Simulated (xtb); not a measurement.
# Run report: Si2H4F, property calculation (part 1 of 3)

Si2H4F, multiplicity 2, computed with GFN2-xTB, GBSA solvent n-hexane (xtb 6.7.1).

The run did not end well.

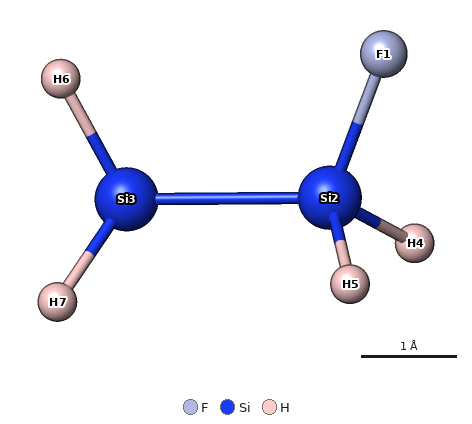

Figure 1. The input geometry (ball-and-stick view, seen on its broad side; atoms are numbered from 1 in the order of the input). Bond lengths as drawn: F–Si 1.68 Å, H–Si 1.47 to 1.48 Å and Si–Si 2.21 Å.

## The input
```python
import subprocess
from rdkit import Chem
from rdkit.Chem import AllChem

molecule = Chem.AddHs(Chem.MolFromSmiles("F[SiH2][SiH2]"))
AllChem.EmbedMolecule(molecule, randomSeed=709)
Chem.MolToXYZFile(molecule, "embedded.xyz")
run = subprocess.run(["xtb", "embedded.xyz", "--acc", "0.3", "-I", "xcontrol", "--vfukui", "-u", "1", "--gfn", "2", "--gbsa", "n-hexane", "bar1M"], capture_output=True, text=True)
print(run.stdout)
```

## File xcontrol
```
$scc
   maxiterations=500
   guess=goedecker
$end
```

## File embedded.xyz
```
7

F     -1.479652    1.437177   -0.508991
Si    -0.879839   -0.036147    0.038918
Si     1.289062   -0.016280    0.454055
H     -1.703567   -0.427555    1.194030
H     -1.162751   -1.032991   -1.017751
H      1.961847    1.226234    0.040005
H      1.974900   -1.150439   -0.200266
```

Run on 1 thread of Intel Xeon (Granite Rapids), 128 GiB of memory available, shared host.

Run as:
```bash
python run_xtb.py
```

## The program's output
```
* xtb version 6.7.1
   ID    Z sym.   atoms
    1    9 F      1
    2   14 Si     2, 3
    3    1 H      4-7

           -------------------------------------------------
          |                Calculation Setup                |
           -------------------------------------------------

          program call               : xtb embedded.xyz --acc 0.3 -I xcontrol --vfukui -u 1 --gfn 2 --gbsa n-hexane bar1M
          coordinate file            : embedded.xyz
          omp threads                :                     1

           -------------------------------------------------
          |                 G F N 2 - x T B                 |
           -------------------------------------------------

      * Hamiltonian:
        H0-scaling (s, p, d)           1.850000    2.230000    2.230000
        zeta-weighting                 0.500000
      * Dispersion:
        s8                             2.700000
        a1                             0.520000
        a2                             5.000000
        s9                             5.000000
      * Repulsion:
        kExp                           1.500000    1.000000
        rExp                           1.000000
      * Coulomb:
        alpha                          2.000000
        third order                    shell-resolved
        anisotropic                    true
        a3                             3.000000
        a5                             4.000000
        cn-shift                       1.200000
        cn-exp                         4.000000
        max-rad                        5.000000

      * Solvation model:               GBSA
        Solvent                        n-hexane
        Parameter file                 internal GFN2-xTB/GBSA
        Dielectric constant                1.8800E+00
        Reference state                gsolv [1 bar gas/1 M solution]
        Free energy shift                  7.7225E-03 Eh       4.8460E+00 kcal/mol
        Temperature                        2.9815E+02 K
        Density                            6.6000E-01 kg/L
        Solvent mass                       8.6180E+01 g/mol
        Interaction kernel             Still
        Born radius scaling (c1)           1.3505E+00
        Born radii integrator          GBOBC
        Born offset                        0.0000E+00 a0       0.0000E+00 AA
        H-bond correction              false
        Ion screening                  false
        Surface tension                    1.0000E-05 Eh       1.5569E+01 dyn/cm
        Grid points                               230 per atom

          ...................................................
          :                      SETUP                      :
          :.................................................:
          :  # basis functions                  28          :
          :  # atomic orbitals                  26          :
          :  # shells                           12          :
          :  # electrons                        19          :
          :  max. iterations                   500          :
          :  Hamiltonian                  GFN2-xTB          :
          :  restarted?                      false          :
          :  GBSA solvation                   true          :
          :  PC potential                    false          :
          :  electronic temp.          300.0000000     K    :
          :  accuracy                    0.3000000          :
          :  -> integral cutoff          0.3022879E+02      :
          :  -> integral neglect         0.3000000E-08      :
          :  -> SCF convergence          0.3000000E-06 Eh   :
          :  -> wf. convergence          0.3000000E-04 e    :
          :  Broyden damping             0.4000000          :
          :  net charge                          0          :
          :  unpaired electrons                  1          :
          ...................................................

 iter      E             dE          RMSdq      gap      omega  full diag
   1    -10.2183041 -0.102183E+02  0.621E+00    2.50       0.0  T
   2    -10.2718297 -0.535257E-01  0.380E+00    2.06       1.0  T
   3    -10.2737951 -0.196540E-02  0.206E+00    2.24       1.0  T
   4    -10.2759172 -0.212210E-02  0.137E+00    2.03       1.0  T
   5    -10.2770589 -0.114163E-02  0.692E-01    2.10       1.0  T
   6    -10.2771195 -0.606493E-04  0.264E-01    2.11       1.0  T
   7    -10.2771691 -0.495823E-04  0.679E-02    2.13       1.0  T
   8    -10.2771703 -0.117419E-05  0.400E-02    2.13       1.0  T
   9    -10.2771699  0.408699E-06  0.203E-02    2.13       1.9  T
  10    -10.2771710 -0.111568E-05  0.365E-03    2.13      10.3  T
  11    -10.2771710 -0.905312E-08  0.110E-03    2.13      34.5  T
  12    -10.2771710  0.101639E-08  0.936E-04    2.13      40.4  T
  13    -10.2771710 -0.151508E-08  0.118E-04    2.13     319.1  T
  14    -10.2771710 -0.275762E-10  0.131E-05    2.13    2893.8  T

   *** convergence criteria satisfied after 14 iterations ***

         #    Occupation            Energy/Eh            Energy/eV
      -------------------------------------------------------------
         1        2.0000           -0.8293197             -22.5669
       ...           ...                  ...                  ...
         4        2.0000           -0.4959868             -13.4965
         5        2.0000           -0.4943079             -13.4508
         6        2.0000           -0.4898985             -13.3308
         7        2.0000           -0.4318575             -11.7514
         8        2.0000           -0.4279159             -11.6442
         9        2.0000           -0.3849289             -10.4744
        10        1.0000           -0.2964350              -8.0664 (HOMO)
        11                         -0.2182401              -5.9386 (LUMO)
        12                         -0.1881769              -5.1206
        13                         -0.1746077              -4.7513
        14                         -0.1474996              -4.0137
        15                         -0.1356929              -3.6924
       ...                                ...                  ...
        26                          1.0258908              27.9159
      -------------------------------------------------------------
                  HL-Gap            0.0781949 Eh            2.1278 eV
             Fermi-level           -0.2990098 Eh           -8.1365 eV

 SCC (total)                   0 d,  0 h,  0 min,  0.004 sec
 SCC setup                      ...        0 min,  0.000 sec (  2.996%)
 Dispersion                     ...        0 min,  0.000 sec (  0.493%)
 classical contributions        ...        0 min,  0.000 sec (  0.172%)
 integral evaluation            ...        0 min,  0.000 sec ( 12.020%)
 iterations                     ...        0 min,  0.003 sec ( 63.615%)
 molecular gradient             ...        0 min,  0.001 sec ( 18.736%)
 printout                       ...        0 min,  0.000 sec (  1.782%)

         :::::::::::::::::::::::::::::::::::::::::::::::::::::
         ::                     SUMMARY                     ::
         :::::::::::::::::::::::::::::::::::::::::::::::::::::
         :: total energy             -10.222400233236 Eh    ::
         :: total w/o Gsasa/hb       -10.224999678409 Eh    ::
         :: gradient norm              0.049506321066 Eh/a0 ::
         :: HOMO-LUMO gap              2.127791921467 eV    ::
         ::.................................................::
         :: SCC energy               -10.277169737102 Eh    ::
         :: -> isotropic ES            0.032419242290 Eh    ::
         :: -> anisotropic ES         -0.001268742363 Eh    ::
         :: -> anisotropic XC          0.002586480139 Eh    ::
         :: -> dispersion             -0.003954249389 Eh    ::
         :: -> Gsolv                   0.000768245115 Eh    ::
         ::    -> Gelec               -0.001831200059 Eh    ::
         ::    -> Gsasa               -0.005123089630 Eh    ::
         ::    -> Ghb                  0.000000000000 Eh    ::
         ::    -> Gshift               0.007722534804 Eh    ::
         :: repulsion energy           0.054769503867 Eh    ::
         :: add. restraining           0.000000000000 Eh    ::
         :: total charge               0.000000000000 e     ::
         :::::::::::::::::::::::::::::::::::::::::::::::::::::

Fukui index Calculation

Run single point for reduced species

 iter      E             dE          RMSdq      gap      omega  full diag
   1    -10.4657881 -0.104658E+02  0.828E+00    2.13       0.0  T
   2    -10.4977230 -0.319349E-01  0.743E+00    1.85       1.0  T
   3    -10.5017633 -0.404027E-02  0.492E+00    2.28       1.0  T
   4    -10.5024539 -0.690609E-03  0.148E+00    2.58       1.0  T
   5    -10.5043471 -0.189323E-02  0.978E-01    2.72       1.0  T
   6    -10.5045742 -0.227051E-03  0.386E-01    2.69       1.0  T
   7    -10.5047935 -0.219354E-03  0.238E-01    2.77       1.0  T
   8    -10.5048751 -0.815390E-04  0.125E-01    2.82       1.0  T
   9    -10.5049151 -0.400299E-04  0.163E-01    2.87       1.0  T
  10    -10.5049462 -0.310909E-04  0.151E-01    2.89       1.0  T
  11    -10.5050039 -0.576794E-04  0.131E-01    2.94       1.0  T
  12    -10.5050754 -0.715269E-04  0.111E-01    3.01       1.0  T
  13    -10.5051811 -0.105699E-03  0.138E-01    3.12       1.0  T
  14    -10.5051579  0.231725E-04  0.131E-01    3.10       1.0  T
  15    -10.5049152  0.242749E-03  0.176E-01    2.87       1.0  T
  16    -10.5048757  0.394641E-04  0.204E-01    2.85       1.0  T
  17    -10.5050215 -0.145766E-03  0.117E-01    2.96       1.0  T
  18    -10.5051448 -0.123343E-03  0.126E-01    3.09       1.0  T
  19    -10.5054533 -0.308504E-03  0.264E-01    3.29       1.0  T
  20    -10.5060630 -0.609711E-03  0.477E-01    3.50       1.0  T
  21    -10.5064086 -0.345615E-03  0.572E-01    3.58       1.0  T
  22    -10.5063908  0.178468E-04  0.568E-01    3.57       1.0  T
  23    -10.5065780 -0.187243E-03  0.614E-01    3.61       1.0  T
  24    -10.5064119  0.166094E-03  0.573E-01    3.58       1.0  T
  25    -10.5060597  0.352190E-03  0.478E-01    3.50       1.0  T
  26    -10.5056978  0.361971E-03  0.362E-01    3.39       1.0  T
  27    -10.5054088  0.289026E-03  0.248E-01    3.27       1.0  T
  28    -10.5052210  0.187709E-03  0.163E-01    3.15       1.0  T
  29    -10.5051062  0.114834E-03  0.119E-01    3.05       1.0  T
  30    -10.5050127  0.935576E-04  0.124E-01    2.95       1.0  T
  31    -10.5047445  0.268125E-03  0.306E-01    2.80       1.0  T
  32    -10.5043401  0.404416E-03  0.588E-01    2.74       1.0  T
  33    -10.5010736  0.326656E-02  0.196E+00    2.73       1.0  T
  34    -10.2287741  0.272299E+00  0.221E+01    4.36       1.0  T
  35    -10.2068590  0.219151E-01  0.234E+01    4.13       1.0  T
  36    -10.4886466 -0.281788E+00  0.444E+00    2.96       1.0  T
  37     22.3416487  0.328303E+02  0.103E+02    4.08       1.0  T
  38     22.0840499 -0.257599E+00  0.994E+01    4.26       1.0  T
  39     22.4155434  0.331493E+00  0.105E+02    4.05       1.0  T
  40    -10.0064484 -0.324220E+02  0.405E+01    1.62       1.0  T
  41     30.5960049  0.406025E+02  0.708E+02   97.97       1.0  T
  42     29.5464560 -0.104955E+01  0.452E+02    3.84       1.0  T
  43     30.0828388  0.536383E+00  0.818E+03 7560.03       1.0  T
  44     30.1009229  0.180841E-01  0.469E+04********       1.0  T
  45     30.0506487 -0.502742E-01  0.278E+05********       1.0  T
  46     30.0822931  0.316443E-01  0.116E+06********       1.0  T
  47     30.0635039 -0.187892E-01  0.421E+06********       1.0  T
  48     30.0762012  0.126974E-01  0.126E+07********       1.0  T
  49     30.0664565 -0.974478E-02  0.338E+07********       1.0  T
  50     30.0749687  0.851219E-02  0.784E+07********       1.0  T
  51     30.0666248 -0.834389E-02  0.167E+08********       1.0  T
  52     30.0757165  0.909176E-02  0.315E+08********       1.0  T
  53     30.0648100 -0.109065E-01  0.559E+08********       1.0  T
  54     30.0790802  0.142702E-01  0.882E+08********       1.0  T
  55     30.0588177 -0.202624E-01  0.136E+09********       1.0  T
  56     30.0897379  0.309202E-01  0.180E+09********       1.0  T
  57     30.0390608 -0.506771E-01  0.254E+09********       1.0  T
  58     30.1267937  0.877329E-01  0.270E+09********       1.0  T
  59     29.9656994 -0.161094E+00  0.405E+09********       1.0  T
  60     30.2417391  0.276040E+00  0.243E+09********       1.0  T
  61     29.7194915 -0.522248E+00  0.693E+09********       1.0  T
  62     17.5406149 -0.121789E+02  0.282E+09********       1.0  T
  63     29.3535785  0.118130E+02  0.189E+10********       1.0  T
  64     28.9881225 -0.365456E+00  0.314E+10********       1.0  T
  65     29.1685445  0.180422E+00  0.757E+10********       1.0  T
  66     29.1041680 -0.643765E-01  0.147E+11********       1.0  T
  67     29.1326473  0.284793E-01  0.299E+11********       1.0  T
  68     29.1204181 -0.122292E-01  0.566E+11********       1.0  T
  69     29.1259939  0.557584E-02  0.105E+12********       1.0  T
  70     29.1234023 -0.259166E-02  0.189E+12********       1.0  T
  71     29.1246499  0.124769E-02  0.329E+12********       1.0  T
  72     29.1240332 -0.616722E-03  0.557E+12********       1.0  T
  73     29.1243470  0.313772E-03  0.916E+12********       1.0  T
  74     29.1241831 -0.163876E-03  0.146E+13********       1.0  T
  75     29.1242710  0.878456E-04  0.228E+13********       1.0  T
  76     29.1242227 -0.482653E-04  0.345E+13********       1.0  T
  77     29.1242499  0.271602E-04  0.510E+13********       1.0  T
```

Run time: the xtb run behind this (7 atoms in its input) lasted 1.7 s of wall time on one thread of Intel Xeon 6975P-C (Granite Rapids). The machine was shared, so the time is rough.
